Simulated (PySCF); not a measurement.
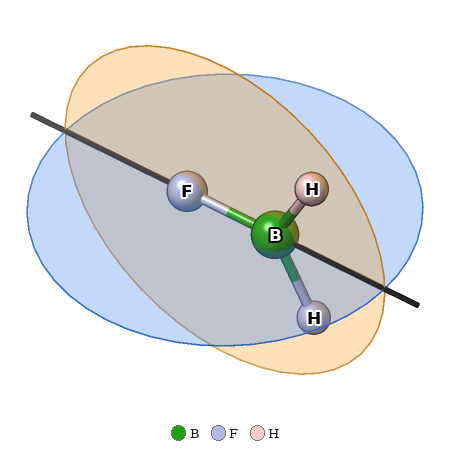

All proper rotation axes (lines) and mirror planes (discs) of the structure are drawn in. Distant atoms are faded towards the background colour. Computed geometry: PBE0-D3(BJ)/def2-SVP optimisation. No frequency run is at hand to confirm it as a minimum.

Question: What is the order of each axis, and which point group results?

Answer: It has 1 C2 axis and 2 mirror planes. Point group C2v. The group has 4 operations. The geometry is achiral, and symmetry allows a dipole moment.

The PBE0-D3(BJ)/def2-SVP geometry optimisation behind this (4 atoms in its input) took 1.5 s on one thread of Arm Neoverse V2, with a peak memory of 0.22 GiB. The host was shared with other jobs, which can slow a run.
